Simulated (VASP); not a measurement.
# Zn: surface energy and work function by face, part 2 of 4

Which face of Zn is cheapest, and which holds its electrons hardest?

VASP 6.6.1; PBEsol; plane waves and PAW (Zn).

So far. Step 3 (The bulk reference, job self-consistent run, k-mesh …): The run ends at a pressure of 0.21 GPa.

## 4. Relaxing the slab, 8 atoms, face Zn(0001)

System of this step: Zn(0001). The cell holds 8 atoms: 8 Zn. Cell: a = 2.639 Å, b = 2.639 Å, c = 31.285 Å, α = 90.0°, β = 90.0°, γ = 60.0°. It derives from Zn. 8 layers of hcp Zn, cut at this functional's lattice. Vacuum lies along c.

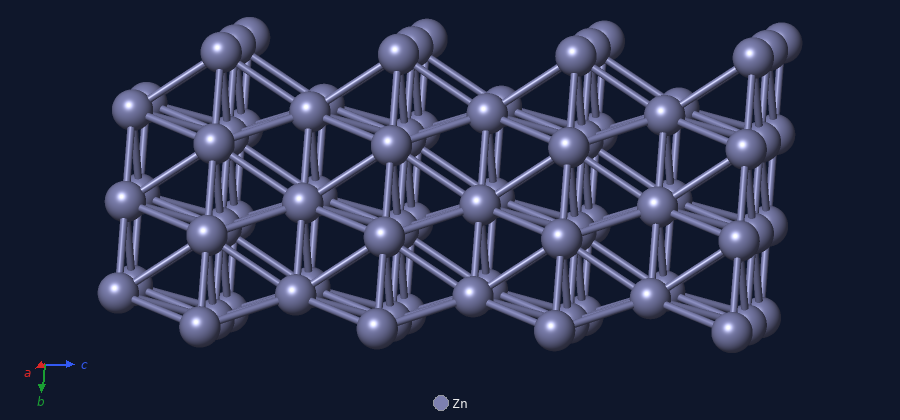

The cell of this step (zinc blue). 2×3×1 cells are drawn. Some periodic images of atoms are drawn too.

All atoms relax at the fixed cell.

The input, INCAR:

```
SYSTEM = Zn
PREC = Normal
ENCUT = 320
EDIFF = 1E-05
NELM = 120
ISMEAR = 1
SIGMA = 0.15
LREAL = .FALSE.
ALGO = Fast
GGA = PS
NBANDS = 59
LORBIT = 11
LWAVE = .FALSE.
LCHARG = .FALSE.
KPAR = 4
IBRION = 2
NSW = 40
ISIF = 2
EDIFFG = -0.03
POTIM = 0.4
MAXMIX = 40
```

The input, POSCAR:

```
Zn
1.0
    2.6389024589      0.0000000000      0.0000000000
    1.3194512294      2.2853565675      0.0000000000
    0.0000000000      0.0000000000     31.2850701468
Zn
8
Direct
    0.6666666700      0.6666666700      0.2397309600
    0.0000000000      0.0000000000      0.3140935500
    0.6666666700      0.6666666700      0.3884561300
    0.0000000000      0.0000000000      0.4628187100
    0.6666666700      0.6666666700      0.5371812900
    0.0000000000      0.0000000000      0.6115438700
    0.6666666700      0.6666666700      0.6859064500
    0.0000000000      0.0000000000      0.7602690400
```

The input, KPOINTS:

```
Automatic mesh
0
Gamma
15 15 1
0 0 0
```

The projector-augmented-wave data sets are Zn (PBE family, release 64).

Started as:

```
$ mpirun -np 4 vasp_std
```

The program printed:

```text
[banner, memory and clock lines left out]
running    4 mpi-ranks, on    1 nodes
 distrk:  each k-point on    1 cores,    4 groups
 distr:  one band on    1 cores,    1 groups

 POSCAR found type information on POSCAR Zn
 POSCAR found :  1 types and       8 ions
 [... a notice as in an earlier step ...]

 LDA part: xc-table for (Slater+PW92), standard interpolation
 POSCAR, INCAR and KPOINTS ok, starting setup
 FFT: planning ... GRIDC
 FFT: planning ... GRID_SOFT
 FFT: planning ... GRID
 WAVECAR not read
 entering main loop
       N       E                     dE             d eps       ncg     rms          rms(c)
DAV:   1     0.589825891775E+03    0.58983E+03   -0.35997E+04  3282   0.167E+03
DAV:   2     0.448854935315E+02   -0.54494E+03   -0.52623E+03  3194   0.387E+02
DAV:   3    -0.122664381768E+02   -0.57152E+02   -0.56376E+02  3380   0.138E+02
DAV:   4    -0.135216356187E+02   -0.12552E+01   -0.12508E+01  3506   0.228E+01
DAV:   5    -0.135293703792E+02   -0.77348E-02   -0.77312E-02  3479   0.142E+00    0.930E+00
RMM:   6    -0.123780867698E+02    0.11513E+01   -0.61590E+00  3186   0.178E+01    0.683E+00
RMM:   7    -0.123281519371E+02    0.49935E-01   -0.18002E-01  3204   0.355E+00    0.362E+00
RMM:   8    -0.125624469833E+02   -0.23430E+00   -0.90009E-02  3204   0.127E+00    0.177E+00
RMM:   9    -0.122811660237E+02    0.28128E+00   -0.43210E-02  3209   0.117E+00    0.161E-01
RMM:  10    -0.122807206901E+02    0.44533E-03   -0.35114E-03  3220   0.323E-01    0.622E-02
RMM:  11    -0.122807292028E+02   -0.85127E-05   -0.40850E-04  3209   0.108E-01    0.400E-02
RMM:  12    -0.122807366290E+02   -0.74261E-05   -0.63680E-05  2654   0.386E-02
   1 F= -.12280737E+02 E0= -.12281014E+02  d E =-.122807E+02
 curvature:   0.00 expect dE= 0.000E+00 dE for cont linesearch  0.000E+00
 trial: gam= 0.00000 g(F)=  0.242E-02 g(S)=  0.000E+00 ort = 0.000E+00 (trialstep = 0.100E+01)
 search vector abs. value=  0.242E-02
 bond charge predicted
       N       E                     dE             d eps       ncg     rms          rms(c)
DAV:   1    -0.122827418956E+02   -0.20127E-02   -0.46836E-01  3523   0.307E+00    0.391E-02
RMM:   2    -0.122829095780E+02   -0.16768E-03   -0.16074E-03  3195   0.250E-01    0.288E-02
RMM:   3    -0.122829336396E+02   -0.24062E-04   -0.18968E-04  3155   0.719E-02    0.155E-02
RMM:   4    -0.122829442965E+02   -0.10657E-04   -0.31794E-05  2082   0.323E-02    0.590E-03
RMM:   5    -0.122829564722E+02   -0.12176E-04   -0.84477E-06  1837   0.163E-02    0.299E-03
RMM:   6    -0.122829692811E+02   -0.12809E-04   -0.25932E-06  1760   0.728E-03    0.210E-03
RMM:   7    -0.122829755752E+02   -0.62941E-05   -0.10297E-06  1719   0.535E-03
   2 F= -.12282976E+02 E0= -.12283253E+02  d E =-.223895E-02
[...]
3 F= -.12286666E+02 E0= -.12286916E+02  d E =-.592967E-02
[...]
4 F= -.12286992E+02 E0= -.12287229E+02  d E =-.625537E-02
[...]
5 F= -.12287050E+02 E0= -.12287279E+02  d E =-.631363E-02
[...]
6 F= -.12287047E+02 E0= -.12287278E+02  d E =-.631054E-02
 curvature:  -3.04 expect dE=-0.532E-03 dE for cont linesearch -0.110E-04
 ZBRENT: accuracy reached
 trial: gam= 0.03354 g(F)=  0.175E-03 g(S)=  0.000E+00 ort = 0.937E-04 (trialstep = 0.183E+01)
 search vector abs. value=  0.184E-03
 bond charge predicted
       N       E                     dE             d eps       ncg     rms          rms(c)
DAV:   1    -0.122872906371E+02   -0.24558E-03   -0.11844E-01  3257   0.158E+00    0.210E-02
RMM:   2    -0.122873147595E+02   -0.24122E-04   -0.32929E-04  3176   0.119E-01    0.129E-02
RMM:   3    -0.122873145942E+02    0.16527E-06   -0.43349E-05  2482   0.329E-02
   7 F= -.12287315E+02 E0= -.12287533E+02  d E =-.267429E-03
 trial-energy change:   -0.000267  1 .order   -0.000265   -0.000326   -0.000204
 step:   4.9054(harm=  4.9054)  dis= 0.00765  next Energy=   -12.287484 (dE=-0.437E-03)
 reached required accuracy - stopping structural energy minimisation
```

The job ended after 63 s (4 MPI ranks of AMD EPYC 7R43, shared host; peak memory 0.73 GiB; 4.1 min of CPU time).

Parts of OUTCAR (step 4):

```text
  LATTYP: Found a hexagonal cell.
 ALAT       =     2.6389024589
 C/A-ratio  =    11.8553340393

 Subroutine GETGRP returns: Found 12 space group operations
 (whereof  6 operations were pure point group operations)

The static configuration has the point symmetry C_3v.
 The point group associated with its full space group is D_3d.

 Found     27 irreducible k-points:

   k-points           NKPTS =     27   k-points in BZ     NKDIM =     27   number of bands    NBANDS=     59

   dimension x,y,z NGX =    12 NGY =   12 NGZ =  140
   dimension x,y,z NGXF=    24 NGYF=   24 NGZF=  280

   ENCUT  =  320.0 eV  23.52 Ry    4.85 a.u.   3.85  3.85 45.63*2*pi/ulx,y,z

   NELECT =      96.0000    total number of electrons

 E-fermi :   0.4801

 k-point     1 :       0.0000    0.0000    0.0000
  band No.  band energies     occupation
    ...
     46      -6.2287      2.00000
     47      -5.0467      2.00000
     48      -3.4008      2.00000
     49      -2.5855      2.00000
     50      -0.3466      2.00000
     51       1.4424     -0.00000
     52       3.0863     -0.00000
     53       4.0825      0.00000
     54       4.8860      0.00000
     55       5.0060      0.00000
    ...

 k-point     2 :       0.0667    0.0000    0.0000
  band No.  band energies     occupation
    ...
     46      -6.0343      2.00000
     47      -4.8848      2.00000
     48      -3.2804      2.00000
     49      -2.3999      2.00000
     50      -0.2232      2.00000
     51       1.5654     -0.00000
     52       3.2083     -0.00000
     53       4.2089      0.00000
     54       5.0144      0.00000
     55       5.1305      0.00000
    ...

  Total       -1.9223610     -1.9223610      0.1631005      0.0000000     -0.0000000      0.0000000
  in kB      -16.3241689    -16.3241689      1.3850054      0.0000000     -0.0000000      0.0000000
  external PRESSURE =     -10.4211108 kB  Pullay stress =       0.0000000 kB

  energy-cutoff  :      320.00
  volume of cell :      188.68
      direct lattice vectors                 reciprocal lattice vectors
     2.638902459  0.000000000  0.000000000     0.378945420 -0.218784240  0.000000000
     1.319451229  2.285356568  0.000000000     0.000000000  0.437568480  0.000000000
     0.000000000  0.000000000 31.285070147     0.000000000  0.000000000  0.031964128

 POSITION                                       TOTAL-FORCE (eV/Angst)
 -----------------------------------------------------------------------------------
      2.63890      1.52357      7.47308        -0.000000     -0.000000     -0.012756
      2.63890      0.00000      9.84835         0.000000      0.000000     -0.011504
      2.63890      1.52357     12.16193         0.000000      0.000000      0.023366
      0.00000      0.00000     14.47355        -0.000000      0.000000      0.009737
      2.63890      1.52357     16.81152         0.000000     -0.000000     -0.009737
      1.31945      2.28536     19.12314        -0.000000     -0.000000     -0.023366
      2.63890      1.52357     21.43672        -0.000000     -0.000000      0.011504
      1.31945      2.28536     23.81199         0.000000      0.000000      0.012756
 -----------------------------------------------------------------------------------
    total drift:                               -0.000005     -0.000003     -0.000001

  FREE ENERGIE OF THE ION-ELECTRON SYSTEM (eV)
  ---------------------------------------------------
  free  energy   TOTEN  =       -12.2873145942 eV

  energy  without entropy=      -12.2879705312  energy(sigma->0) =      -12.28753324

 total charge
# of ion       s       p       d       tot
------------------------------------------
    1        0.607   0.433   9.709  10.749
    2        0.604   0.494   9.715  10.814
    3        0.598   0.508   9.718  10.823
    4        0.598   0.503   9.718  10.818
    5        0.598   0.503   9.718  10.818
    6        0.598   0.508   9.718  10.823
    7        0.604   0.494   9.715  10.814
    8        0.607   0.433   9.709  10.749
--------------------------------------------------
tot          4.813   3.877  77.720  86.410

[... 1 part as in an earlier step ...]

[... 7 further parts left out ...]
```

The run keeps the 12 symmetry operations of its start, so it cannot find a distortion of lower symmetry.

The steps of the relaxation:

```csv
step,energy less that of the first step (eV),largest force (eV/Å)
1,0.0000,0.1272
2,-0.0022,0.1054
3,-0.0059,0.0344
4,-0.0063,0.0368
5,-0.0063,0.0378
6,-0.0063,0.0394
7,-0.0066,0.0234
```

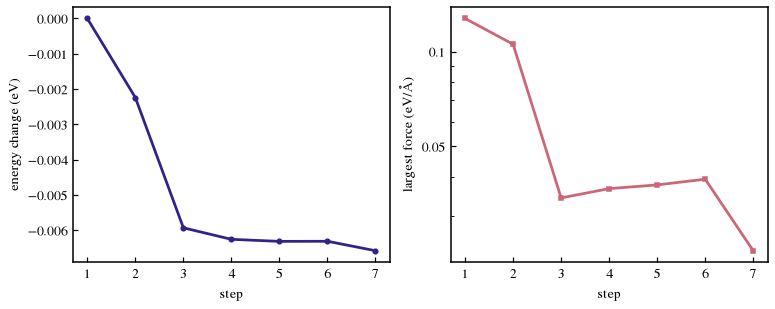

Energy and largest force along the relaxation.

The atoms that moved most (Å):

```csv
atom,dx,dy,dz,length
Zn8,0.000,0.000,0.027,0.027
Zn1,0.000,0.000,-0.027,0.027
Zn2,0.000,0.000,0.022,0.022
Zn7,0.000,0.000,-0.022,0.022
Zn6,0.000,0.000,-0.009,0.009
Zn3,0.000,0.000,0.009,0.009
Zn4,0.000,0.000,-0.006,0.006
Zn5,0.000,0.000,0.006,0.006
```

Final coordinates:

```cif
data_structure
_symmetry_space_group_name_H-M 'P 1'
_symmetry_Int_Tables_number 1
_cell_length_a 2.6389
_cell_length_b 2.6389
_cell_length_c 31.2851
_cell_angle_alpha 90.000
_cell_angle_beta 90.000
_cell_angle_gamma 60.000
_cell_volume 188.68
loop_
_atom_site_label
_atom_site_type_symbol
_atom_site_fract_x
_atom_site_fract_y
_atom_site_fract_z
_atom_site_occupancy
Zn1 Zn 0.66667 0.66667 0.23887 1
Zn2 Zn 0.00000 0.00000 0.31479 1
Zn3 Zn 0.66667 0.66667 0.38875 1
Zn4 Zn 0.00000 0.00000 0.46263 1
Zn5 Zn 0.66667 0.66667 0.53737 1
Zn6 Zn 0.00000 0.00000 0.61125 1
Zn7 Zn 0.66667 0.66667 0.68521 1
Zn8 Zn 0.00000 0.00000 0.76113 1
```

This step gave:

```
electronic cycles       : 36
electrons               : 96
free energy (TOTEN)     : -12.29 eV
energy at zero smearing : -12.29 eV
Fermi energy            : 0.4801 eV
```

The run ended after 7 ionic steps, 0.007 eV below its first step, once the forces on the free atoms met EDIFFG = -0.03.

## 5. Potential and states of the slab, 8 atoms, face Zn(0001)

A static run writes the electrostatic potential without exchange and correlation (LVHAR), which is flat in the vacuum and gives the level to count from. The dipole correction cancels the field that unlike faces would set up across the vacuum.

The input, INCAR:

```
SYSTEM = Zn
PREC = Normal
ENCUT = 320
EDIFF = 1E-06
NELM = 120
ISMEAR = 1
SIGMA = 0.15
LREAL = .FALSE.
ALGO = Fast
GGA = PS
NBANDS = 59
LORBIT = 11
LWAVE = .FALSE.
LCHARG = .TRUE.
KPAR = 4
IDIPOL = 3
LDIPOL = .TRUE.
DIPOL = 0.5 0.5 0.5
LVHAR = .TRUE.
LVACPOTAV = .TRUE.
NEDOS = 1500
```

The input, POSCAR:

```
Zn
1.0
    2.6389024589      0.0000000000      0.0000000000
    1.3194512294      2.2853565675      0.0000000000
    0.0000000000      0.0000000000     31.2850701468
Zn
8
Direct
    0.6666666700      0.6666666700      0.2388704573
    0.0000000000      0.0000000000      0.3147938003
    0.6666666700      0.6666666700      0.3887454628
    0.0000000000      0.0000000000      0.4626343640
    0.6666666700      0.6666666700      0.5373656360
    0.0000000000      0.0000000000      0.6112545372
    0.6666666700      0.6666666700      0.6852061997
    0.0000000000      0.0000000000      0.7611295427
```

KPOINTS is that of step 4.

Started as:

```
$ mpirun -np 4 vasp_std
```

The program printed:

```text
[... set-up lines as in an earlier step ...]
 entering main loop
       N       E                     dE             d eps       ncg     rms          rms(c)
DAV:   1     0.590464206838E+03    0.59046E+03   -0.35949E+04  3258   0.167E+03
DAV:   2     0.448947140807E+02   -0.54557E+03   -0.52696E+03  3186   0.387E+02
DAV:   3    -0.122715410017E+02   -0.57166E+02   -0.56414E+02  3410   0.138E+02
DAV:   4    -0.135218866640E+02   -0.12503E+01   -0.12457E+01  3483   0.228E+01
DAV:   5    -0.135295613460E+02   -0.76747E-02   -0.76714E-02  3484   0.141E+00    0.926E+00
RMM:   6    -0.123847873903E+02    0.11448E+01   -0.61309E+00  3425   0.178E+01    0.681E+00
RMM:   7    -0.123358034892E+02    0.48984E-01   -0.17897E-01  3557   0.353E+00    0.361E+00
RMM:   8    -0.125756594335E+02   -0.23986E+00   -0.91730E-02  3701   0.128E+00    0.180E+00
RMM:   9    -0.122874194506E+02    0.28824E+00   -0.45151E-02  3654   0.119E+00    0.155E-01
RMM:  10    -0.122872114096E+02    0.20804E-03   -0.34940E-03  3626   0.328E-01    0.616E-02
RMM:  11    -0.122872140674E+02   -0.26578E-05   -0.40133E-04  3664   0.108E-01    0.401E-02
RMM:  12    -0.122872255459E+02   -0.11479E-04   -0.63364E-05  3641   0.365E-02    0.781E-03
RMM:  13    -0.122872447004E+02   -0.19154E-04   -0.17792E-05  3572   0.196E-02    0.439E-03
RMM:  14    -0.122872725596E+02   -0.27859E-04   -0.63354E-06  2638   0.969E-03    0.298E-03
RMM:  15    -0.122872967340E+02   -0.24174E-04   -0.39177E-06  2529   0.559E-03    0.225E-03
RMM:  16    -0.122873082076E+02   -0.11474E-04   -0.15145E-06  2415   0.447E-03    0.185E-03
RMM:  17    -0.122873137131E+02   -0.55055E-05   -0.67365E-07  2326   0.262E-03    0.167E-03
RMM:  18    -0.122873178786E+02   -0.41656E-05   -0.12236E-07  2025   0.148E-03    0.156E-03
RMM:  19    -0.122873222558E+02   -0.43771E-05   -0.76609E-08  1449   0.108E-03    0.154E-03
RMM:  20    -0.122873236540E+02   -0.13982E-05   -0.61563E-09   813   0.773E-04    0.152E-03
RMM:  21    -0.122873248891E+02   -0.12351E-05   -0.18425E-08   862   0.843E-04    0.151E-03
RMM:  22    -0.122873251656E+02   -0.27650E-06   -0.50637E-09   759   0.824E-04
 -----------------------------------------------------------------------------
|                                                                             |
|           W    W    AA    RRRRR   N    N  II  N    N   GGGG   !!!           |
|           W    W   A  A   R    R  NN   N  II  NN   N  G    G  !!!           |
|           W    W  A    A  R    R  N N  N  II  N N  N  G       !!!           |
|           W WW W  AAAAAA  RRRRR   N  N N  II  N  N N  G  GGG   !            |
|           WW  WW  A    A  R   R   N   NN  II  N   NN  G    G                |
|           W    W  A    A  R    R  N    N  II  N    N   GGGG   !!!           |
|                                                                             |
|     Did not find any points to average over, which means that no vacuum     |
|     field-free region was found. Please increase the size of  your cell     |
|     in the dimension of the dipole correction to obtain accurate            |
|     workfunction values.                                                    |
|                                                                             |
 -----------------------------------------------------------------------------

   1 F= -.12287325E+02 E0= -.12287542E+02  d E =0.651842E-03
```

Elapsed: 32 s, on 4 MPI ranks; peak memory 0.75 GiB; 2 min of CPU time.

From OUTCAR (step 5):

```text
   NELECT =      96.0000    total number of electrons

 dipolmoment           0.000000      0.000000      0.000000 electrons x Angstroem

 E-fermi :   0.4806

 k-point     1 :       0.0000    0.0000    0.0000
  band No.  band energies     occupation
    ...
     46      -6.2283      2.00000
     47      -5.0466      2.00000
     48      -3.4005      2.00000
     49      -2.5851      2.00000
     50      -0.3463      2.00000
     51       1.4425     -0.00000
     52       3.0849     -0.00000
     53       4.1067      0.00000
     54       4.8819      0.00000
     55       5.0987      0.00000
    ...

  Total       -1.7714515     -1.7714515      0.3084847      0.0000000     -0.0000000      0.0000000
  in kB      -15.0426865    -15.0426865      2.6195689      0.0000000     -0.0000000      0.0000000
  external PRESSURE =      -9.1552680 kB  Pullay stress =       0.0000000 kB

 POSITION                                       TOTAL-FORCE (eV/Angst)
 -----------------------------------------------------------------------------------
      2.63890      1.52357      7.47308        -0.000000     -0.000000     -0.015681
      0.00000      0.00000      9.84835        -0.000000     -0.000000     -0.013459
      2.63890      1.52357     12.16193        -0.000000     -0.000000      0.026217
      0.00000      0.00000     14.47355        -0.000000      0.000000      0.010746
      2.63890      1.52357     16.81152         0.000000      0.000000     -0.010746
      0.00000      0.00000     19.12314         0.000000      0.000000     -0.026217
      2.63890      1.52357     21.43672        -0.000000      0.000000      0.013459
      0.00000      0.00000     23.81199         0.000000      0.000000      0.015681
 -----------------------------------------------------------------------------------
    total drift:                               -0.000005     -0.000003     -0.000001

  FREE ENERGIE OF THE ION-ELECTRON SYSTEM (eV)
  ---------------------------------------------------
  free  energy   TOTEN  =       -12.2873251656 eV

  energy  without entropy=      -12.2879770081  energy(sigma->0) =      -12.28754245

 vacuum level on the upper side and lower side of the slab         4.643         4.643

[... 9 parts as in an earlier step ...]

[... 8 further parts left out ...]
```

Numbers from this step:

```yaml
electronic_cycles: 22
fermi_energy: 0.4806 eV
dipole_moment: 0, 0, 0 e·Å
vacuum_levels: 4.643, 4.643 eV
work_functions_of_the_upper_and_lower_face: 4.162, 4.162 eV
```

The planar average of the electrostatic potential oscillates, so the rows of the table below give means over windows of 2.35 Å about each position, cut where the curve ends. Its maxima inside the range that stand out by 2 % of the span (Å: eV): 8.7: 0.176, 11.1: -0.187, 13.3: -0.144, 15.6: -0.0095, 18.0: -0.144, 20.2: -0.187, 22.6: 0.176. Its minima: 7.5: -5.90, 9.8: -6.20, 12.2: -6.22, 14.5: -6.22, 16.8: -6.22, 19.1: -6.22, 21.5: -6.20, 23.8: -5.90.

Zero at the Fermi level. Table of planar average of the electrostatic potential by height; means over each step:

```csv
height (Å),planar average of the electrostatic potential (eV)
1.18,4.17
3.53,4.16
5.88,2.01
8.23,-3.35
10.58,-3.71
12.93,-3.72
15.28,-3.64
17.63,-3.73
19.98,-3.73
22.33,-3.44
24.68,-1.01
27.03,4.13
29.38,4.17
```

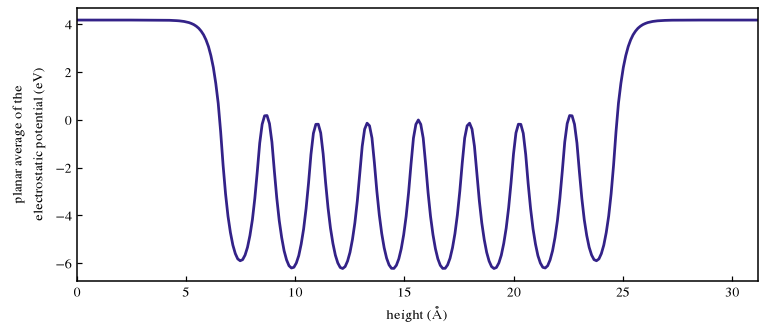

Planar average of the electrostatic potential, plotted against height.

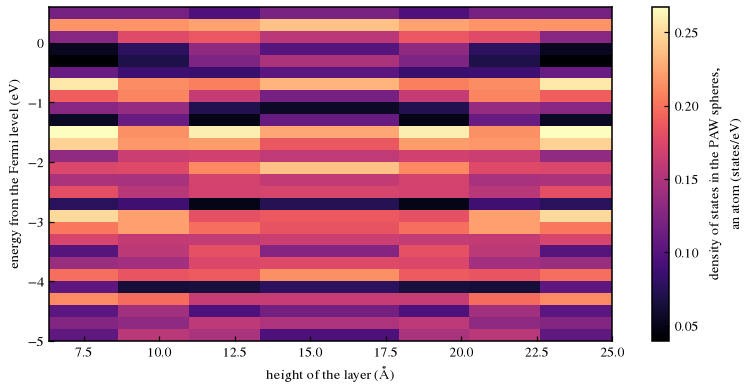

Density of states in the PAW spheres, an atom over height of the layer and energy from the Fermi level.

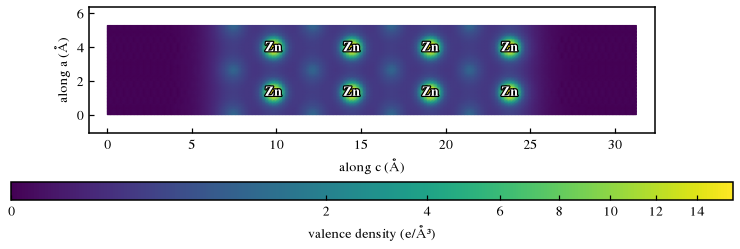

Valence density in the ca plane at fractional y = 0.000, with atoms of Zn within 0.2 Å of it. It is the smooth field of the valence electrons, not physical close to the nuclei. The map starts off the cell's origin, so that atoms lie inside it. The colour scale is stretched toward low values.

The map of layer states is cut here 0.5 eV above the Fermi level, so it leaves out the states above that, and it starts at -5 eV, leaving out a taller peak below that would set the scale.

The vacuum level lies 4.16 eV above the Fermi level at the upper face; both faces agree, as the slab has next to no dipole.

The program found no field-free point at its default tolerance, but its printed level agrees with the flat part of the planar average.

On this mesh the fine structure of the density of states is sampling noise, and high empty states may be cut by the number of bands.

(Continued in part 3 of 4.)

[Lines on the potential files, build, host, timing and source positions are cut from VASP's logs without a mark.]

[Logs are printed without paths, hosts, clocks, repeated set-up lines and the standing remarks that a program may print on its own settings, such as how far it seeks lower states.]

[Hosts, paths, dates, database ids (printed as entryN), source tags and the programs' standing remarks are cut or masked in the printed files.]

[Runs that stopped without an error message from VASP are left out.]

[In band tables of VASP the shares of atoms and orbitals are scaled to a sum of 1 inside the atoms' spheres.]
